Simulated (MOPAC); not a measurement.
## GaH3O3: property calculation

GaH3O3 (Ga(OH)3), computed with AM1, closed shell, COSMO solvent benzene (MOPAC 23.2.5).

The geometry comes from this level: GFN2-xTB.

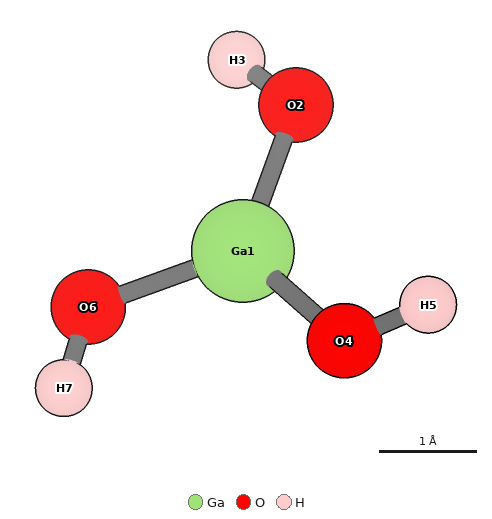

**Figure 1.** The structure as given in the input (ball-and-stick view, seen at a tilt; atoms are numbered from 1 in the order of the input). Sticks mark near contacts. Bond lengths as drawn: Ga–O 1.74 Å and H–O 0.96 Å.

**Input (gah3o3.mop)**
```
EPS=2.27 PL 1SCF DISP SINGLET SUPER AM1 AUX(PRECISION=6) T=10M THREADS=1
GaH3O3 charge 0

Ga -0.00200 1  0.00221 1 -0.00243 1
O   1.64162 1  0.31618 1  0.46876 1
H   2.25190 1 -0.41809 1  0.41069 1
O  -1.18721 1  1.27081 1  0.08040 1
H  -0.87573 1  2.12103 1  0.38878 1
O  -0.45549 1 -1.58416 1 -0.55182 1
H  -1.37309 1 -1.70797 1 -0.79439 1
```

**File mol.xyz**
```
7
GaH3O3 charge 0
Ga    -0.002000     0.002210    -0.002430
O      1.641620     0.316180     0.468760
H      2.251900    -0.418090     0.410690
O     -1.187210     1.270810     0.080400
H     -0.875730     2.121030     0.388780
O     -0.455490    -1.584160    -0.551820
H     -1.373090    -1.707970    -0.794390
```

Machine: 1 thread of Arm Neoverse V2, 128 GiB of memory available, shared host.

Launched with:
```bash
obabel mol.xyz -omop -xk "EPS=2.27 PL 1SCF DISP SINGLET SUPER AM1 AUX(PRECISION=6) T=10M THREADS=1" -O gah3o3.mop
mopac gah3o3.mop
```

**Output**
```
MOPAC v23.2.5
AM1 CALCULATION RESULTS

 *  AM1        - The AM1 Hamiltonian to be used
 *  SINGLET    - SPIN STATE DEFINED AS A SINGLET
 *  EPS=2.27   - USE COSMO IMPLICIT SOLVATION MODEL
 *  1SCF       - DO 1 SCF AND THEN STOP
 *  THREADS=1  - MULTI-THREADING NOT USED
 *  AUX        - OUTPUT AUXILIARY INFORMATION
 *  DISP       - PRINT DISPERSION AND HYDROGEN BOND ENERGIES
 *  SUPER      - PRINT SUPERDELOCALIZABILITIES
 *  PL         - MONITOR CONVERGENCE IN DENSITY MATRIX
EPS=2.27 PL 1SCF DISP SINGLET SUPER AM1 AUX(PRECISION=6) T=10M THREADS=1
 GaH3O3 charge 0

   ATOM   CHEMICAL          X               Y               Z
  NUMBER   SYMBOL      (ANGSTROMS)     (ANGSTROMS)     (ANGSTROMS)

     1      Ga         -0.00200000  *   0.00221000  *  -0.00243000  *
     2       O          1.64162000  *   0.31618000  *   0.46876000  *
     3       H          2.25190000  *  -0.41809000  *   0.41069000  *
     4       O         -1.18721000  *   1.27081000  *   0.08040000  *
     5       H         -0.87573000  *   2.12103000  *   0.38878000  *
     6       O         -0.45549000  *  -1.58416000  *  -0.55182000  *
     7       H         -1.37309000  *  -1.70797000  *  -0.79439000  *

          CARTESIAN COORDINATES

    NO.       ATOM           X           Y           Z

     1        Ga         -0.0020      0.0022     -0.0024
     2         O          1.6416      0.3162      0.4688
     3         H          2.2519     -0.4181      0.4107
     4         O         -1.1872      1.2708      0.0804
     5         H         -0.8757      2.1210      0.3888
     6         O         -0.4555     -1.5842     -0.5518
     7         H         -1.3731     -1.7080     -0.7944

           Empirical Formula: H3 O3 Ga  =     7 atoms

      MOLECULAR POINT GROUP   :   C3h

 SINGLET STATE CALCULATION

      RHF CALCULATION, NO. OF DOUBLY OCCUPIED LEVELS = 12

 ITERATION   1 PLS= 0.100E+01 0.000E+00 ENERGY     2918.027947 DELTAE 2818.0279473
 ITERATION   2 PLS= 0.115E+01 0.000E+00 ENERGY       72.249329 DELTAE-2845.7786181
 ITERATION   3 PLS= 0.147E+00 0.000E+00 ENERGY      -11.324187 DELTAE  -83.5735165
 ITERATION   4 PLS= 0.106E+00 0.000E+00 ENERGY     -181.090575 DELTAE -169.7663878
 ITERATION   5 PLS= 0.228E-01 0.000E+00 ENERGY      -62.040099 DELTAE  119.0504761
 ITERATION   6 PLS= 0.173E-01 0.000E+00 ENERGY      -63.379411 DELTAE   -1.3393123
 ITERATION   7 PLS= 0.152E-01 0.000E+00 ENERGY      -67.873321 DELTAE   -4.4939094
 ITERATION   8 PLS= 0.539E-01 0.000E+00 ENERGY      -65.176165 DELTAE    2.6971552
 ITERATION   9 PLS= 0.138E-01 0.000E+00 ENERGY      -64.157191 DELTAE    1.0189739
 ITERATION  10 PLS= 0.211E-02 0.000E+00 ENERGY      -64.201975 DELTAE   -0.0447840
 ITERATION  11 PLS= 0.142E-02 0.000E+00 ENERGY      -64.199605 DELTAE    0.0023706
 ITERATION  12 PLS= 0.634E-03 0.000E+00 ENERGY      -64.200471 DELTAE   -0.0008662
 ITERATION  13 PLS= 0.487E-03 0.000E+00 ENERGY      -64.201939 DELTAE   -0.0014675
 ITERATION  14 PLS= 0.199E-03 0.000E+00 ENERGY      -64.200922 DELTAE    0.0010169
 ITERATION  15 PLS= 0.438E-04 0.000E+00 ENERGY      -64.200930 DELTAE   -0.0000085
 ITERATION   1 PLS= 0.313E-04 0.000E+00 ENERGY      -68.181342 DELTAE -168.1813420
 ITERATION   2 PLS= 0.105E-01 0.000E+00 ENERGY      -68.282855 DELTAE   -0.1015130
 ITERATION   3 PLS= 0.243E-02 0.000E+00 ENERGY      -68.293644 DELTAE   -0.0107894
 ITERATION   4 PLS= 0.975E-03 0.000E+00 ENERGY      -68.297321 DELTAE   -0.0036771
 ITERATION   5 PLS= 0.257E-03 0.000E+00 ENERGY      -68.296109 DELTAE    0.0012123
 ITERATION   6 PLS= 0.247E-03 0.000E+00 ENERGY      -68.296155 DELTAE   -0.0000459
 ITERATION   7 PLS= 0.164E-03 0.000E+00 ENERGY      -68.296291 DELTAE   -0.0001361

 -------------------------------------------------------------------------------
 EPS=2.27 PL 1SCF DISP SINGLET SUPER AM1 AUX(PRECISION=6) T=10M THREADS=1
 GaH3O3 charge 0

     1SCF WAS SPECIFIED, SO BFGS WAS NOT USED
     SCF FIELD WAS ACHIEVED

                              AM1 CALCULATION

          FINAL HEAT OF FORMATION =        -68.29620 KCAL/MOL =    -285.75129 KJ/MOL

          TOTAL ENERGY            =     -24443.97073 KCAL/MOL = ELECTRONIC ENERGY + CORE-CORE REPULSION + SOLVATION ENERGY
          ENERGY OF ATOMS         =      24375.67454 KCAL/MOL
                              SUM =        -68.29620 KCAL/MOL
          DISPERSION ENERGY       =          0.00000 KCAL/MOL
                              SUM =        -68.29620 KCAL/MOL = FINAL HEAT OF FORMATION

          VAN DER WAALS AREA      =        100.07 SQUARE ANGSTROMS

          TOTAL ENERGY            =      -1059.99089 EV
          ELECTRONIC ENERGY       =      -1630.67946 EV
          CORE-CORE REPULSION     =        570.68856 EV

          DIELECTRIC ENERGY       =         -0.18272 EV
          COSMO AREA              =        100.07 SQUARE ANGSTROMS
          COSMO VOLUME            =         81.44 CUBIC ANGSTROMS

          IONIZATION POTENTIAL    =         11.884477 EV
          HOMO LUMO ENERGIES (EV) =        -11.884 -1.677
          NO. OF FILLED LEVELS    =         12
          MOLECULAR WEIGHT        =        120.7569         POINT GROUP:  C3h

          MOLECULAR DIMENSIONS (Angstroms)

            Atom       Atom       Distance
            H     7    H     5     4.03838
            O     4    H     3     3.69058
            O     4    O     6     0.00643

          SCF CALCULATIONS        =          2

          WALL-CLOCK TIME         =      0.027 SECONDS
          COMPUTATION TIME        =      0.009 SECONDS

   ATOM   CHEMICAL          X               Y               Z
  NUMBER   SYMBOL      (ANGSTROMS)     (ANGSTROMS)     (ANGSTROMS)

     1      Ga         -0.00200000  *   0.00221000  *  -0.00243000  *
     2       O          1.64162000  *   0.31618000  *   0.46876000  *
     3       H          2.25190000  *  -0.41809000  *   0.41069000  *
     4       O         -1.18721000  *   1.27081000  *   0.08040000  *
     5       H         -0.87573000  *   2.12103000  *   0.38878000  *
     6       O         -0.45549000  *  -1.58416000  *  -0.55182000  *
     7       H         -1.37309000  *  -1.70797000  *  -0.79439000  *

                             CARTESIAN COORDINATES

   1   Ga       -0.002000000     0.002210000    -0.002430000
   2    O        1.641620000     0.316180000     0.468760000
   3    H        2.251900000    -0.418090000     0.410690000
   4    O       -1.187210000     1.270810000     0.080400000
   5    H       -0.875730000     2.121030000     0.388780000
   6    O       -0.455490000    -1.584160000    -0.551820000
   7    H       -1.373090000    -1.707970000    -0.794390000

           Empirical Formula: H3 O3 Ga  =     7 atoms

      MOLECULAR POINT GROUP   :   C3h

                  EIGENVALUES
 -36.33631 -36.31933 -34.19764 -17.55960 -17.54830 -16.61955 -15.08313 -13.10872
 -12.80692 -12.79820 -11.88835 -11.88448  -1.67747  -0.91721  -0.33017  -0.32496
   5.49568   5.85549   5.86119

           SUPERDELOCALIZABILITIES

 Mulliken electronegativity:        6.780976
 Parr & Pople absolute hardness:    5.103501
 Schuurmann MO shift alpha:        -6.780976

 Ehomo:                           -11.884477
 Elumo:                            -1.677474

  a   n        Dn(r)        De(r)   q(r) - Z(r)

 Ga   1    -0.986410    -0.237607    -2.064153
  O   2    -0.176317    -0.786984    -6.558283
  O   4    -0.176376    -0.786432    -6.557930
  O   6    -0.176355    -0.787341    -6.558186

 Total:    -1.515458    -2.598364

  a   n        piS(r)

 Ga   1    -0.197122
  O   2    -0.134089
  O   4    -0.133086
  O   6    -0.131903

 Total:    -0.596199

  a   n       homo-1         homo         lumo       lumo+1

 Ga   1     0.000054     0.000015    64.265600    81.779252
  O   2    32.381368    34.286651    11.921604     5.619433
  O   4    62.628089     3.971083    11.902071     5.677323
  O   6     4.990487    61.742251    11.910508     5.620965

              NET ATOMIC CHARGES AND DIPOLE CONTRIBUTIONS

  ATOM NO.   TYPE          CHARGE      No. of ELECS.   s-Pop       p-Pop
    1         Ga           0.935845        2.0642     0.34644     1.71771
    2          O          -0.558285        6.5583     1.84075     4.71754
    3          H           0.246330        0.7537     0.75367
    4          O          -0.557932        6.5579     1.84112     4.71681
    5          H           0.245963        0.7540     0.75404
    6          O          -0.558188        6.5582     1.84098     4.71721
    7          H           0.246267        0.7537     0.75373
 DIPOLE           X         Y         Z       TOTAL
 POINT-CHG.    -0.003    -0.005     0.002     0.006
 HYBRID         0.001    -0.005     0.003     0.006
 SUM           -0.001    -0.010     0.005     0.011

          ATOMIC ORBITAL ELECTRON POPULATIONS

     Atom    s        px        py        pz
    1 Ga   0.34644   0.51141   0.51605   0.69025
    2  O   1.84075   1.50502   1.46026   1.75226
    3  H   0.75367
    4  O   1.84112   1.65721   1.34878   1.71082
    5  H   0.75404
    6  O   1.84098   1.30987   1.68298   1.72436
    7  H   0.75373

 *                    *
 * JOB ENDED NORMALLY *
 *                    *

 TOTAL JOB TIME:             0.04 SECONDS

 == MOPAC DONE ==
```

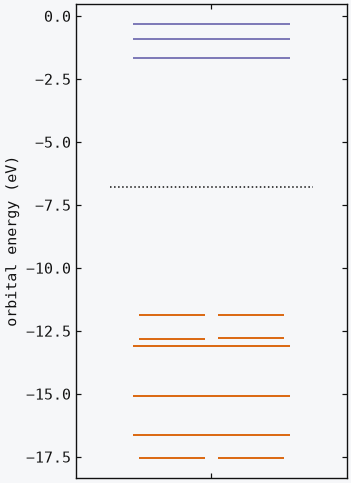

**Figure 2.** Orbital energies near the frontier; the dotted line parts filled from empty levels, and levels within 0.02 eV of each other stand side by side. Highest filled −11.88 eV, lowest empty −1.68 eV, 10.20 eV apart.

**Results in brief**

- outcome: converged
- total energy: −38.953947 hartree
- dispersion energy: 0.000000 hartree
- heat of formation: −68.30 kcal/mol
- basis functions: 19
- HOMO: −11.88 eV
- LUMO: −1.68 eV
- dipole moment: 0.01 D
- peak memory: 0.12 GiB

**Notes**

MOPAC's energies along a path are heats of formation.
